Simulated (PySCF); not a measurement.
C$_{6}$H$_{11}$FO$_{2}$Si

```tsv
atom	x (Å)	y (Å)	z (Å)
C	3.6758	0.4692	-0.2031
O	2.4683	0.0578	0.3748
Si	0.9565	0.4734	0.0049
F	0.6932	0.0813	-1.5529
C	-0.0762	-0.6180	1.1174
C	-0.6901	-1.9018	0.6162
C	-1.5661	-0.7379	0.9407
C	-2.2815	-0.0029	-0.1662
C	-2.5213	1.4432	0.1495
O	-2.0965	2.0342	1.1014
H	3.9496	1.4601	0.1649
H	4.4443	-0.2488	0.0834
H	3.5984	0.5046	-1.2906
H	0.6839	1.9004	0.0028
H	0.2535	-0.6407	2.1483
H	-0.5554	-2.1520	-0.4254
H	-0.6936	-2.7598	1.2717
H	-2.1498	-0.7929	1.8525
H	-3.2482	-0.4706	-0.3792
H	-1.7024	-0.0384	-1.0916
H	-3.1515	1.9566	-0.6060
```

Geometry: GFN2-xTB.

These are results of PBE0/pcSseg-1, SCF density, gas phase, non-relativistic in PySCF, not measurements.

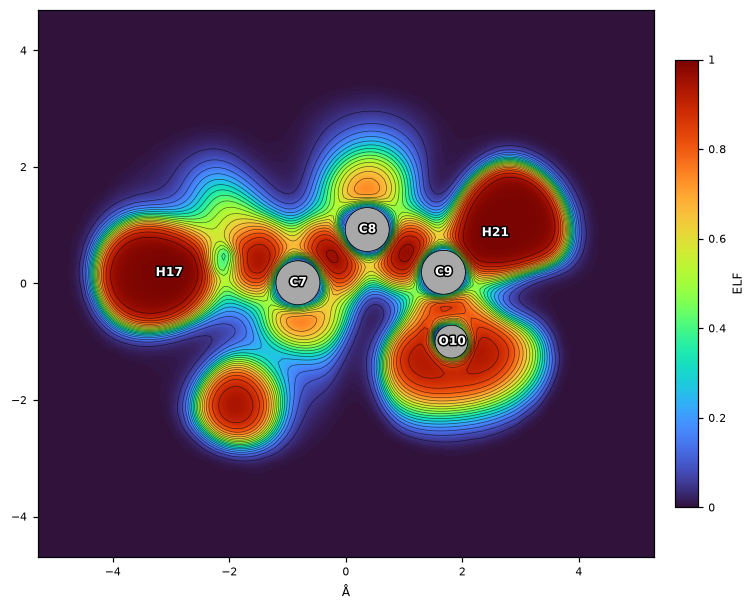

Figure 1. ELF on the plane of atoms O10, C9 and H21. Grey discs cover the atomic cores.

Describe what can be read from this map.

- The plane passes through C, O and H nuclei.
- C–O (1.20 Å): the ELF peaks at about 0.85 between the atoms; a multiple bond.
- C–C (1.51 Å): the ELF peaks at about 0.95 between the atoms; a shared electron pair.
- The ELF also peaks beside O10, away from the bonds: lone-pair regions.

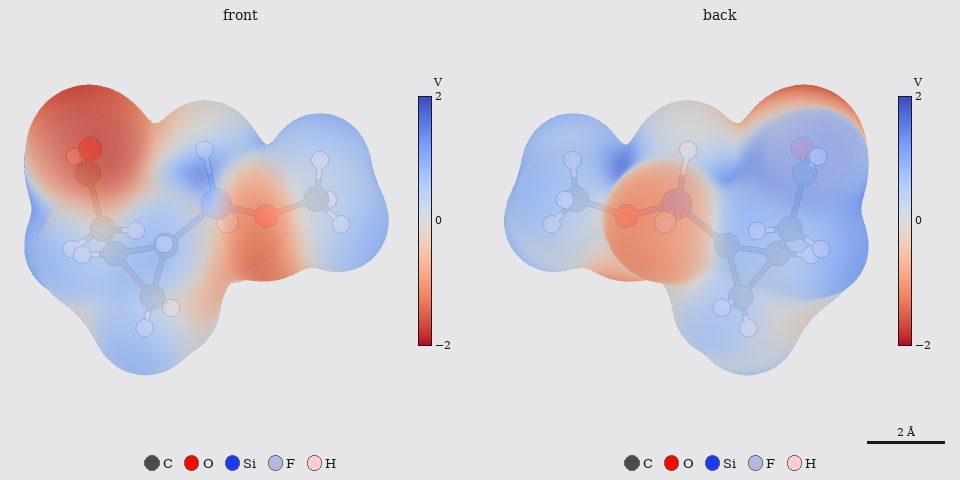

Figure 2. The molecular electrostatic potential painted on the density surface at 0.002 e/bohr³, seen from the front and from behind; the colour scale runs from red (negative) to blue (positive).

Describe the electrostatic potential map.

The most negative region (about −1.6 V) lies over O10, the most positive (about +1.2 V) over Si3 and C9. O10 is a likely acceptor of a hydrogen bond.

How polar is the molecule by this calculation?

Its dipole moment is 1.34 D.

Cost: the PBE0/pcSseg-1 NMR shielding run behind this (21 atoms in its input) took 2 min of wall time on one thread of Arm Neoverse N1, with a peak memory of 1.1 GiB. The host was shared, so the time is rough.
